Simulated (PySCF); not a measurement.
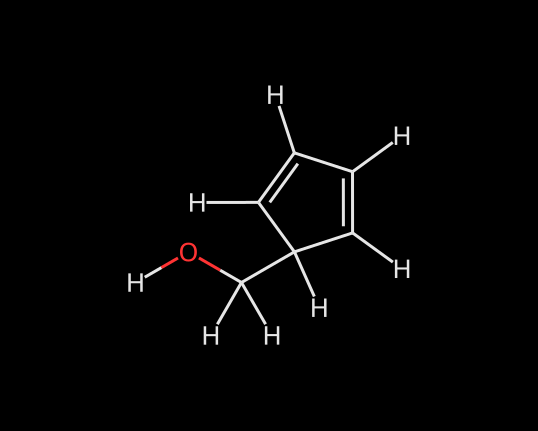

Structural formula above. The computed structure is the end point of a GFN2-xTB optimisation. No frequency run is at hand to confirm it as a minimum.

Describe the 3D structure.

It has 15 atoms: 6 carbon, 8 hydrogen and 1 oxygen (C₆H₈O). Its SMILES string is `OCC1C=CC=C1`. Independent rings (smallest set): 1 of 5 members. Among its groups: alcohol, alkene. The point group is C1. Coordination: 1 O bent; 2 C tetrahedral; 4 C trigonal planar.

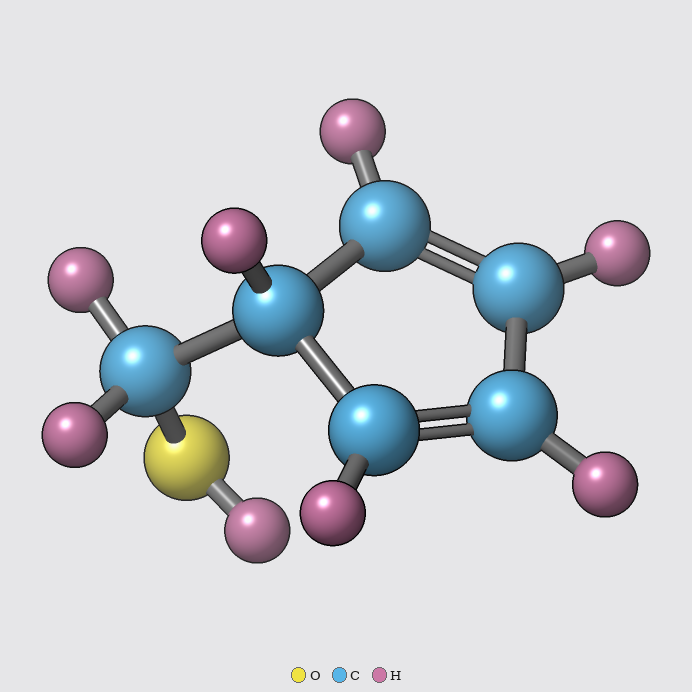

The B3LYP/pcJ-1 indirect spin-spin coupling run behind this (15 atoms in its input) needed 40 s on one thread (processor not recorded).
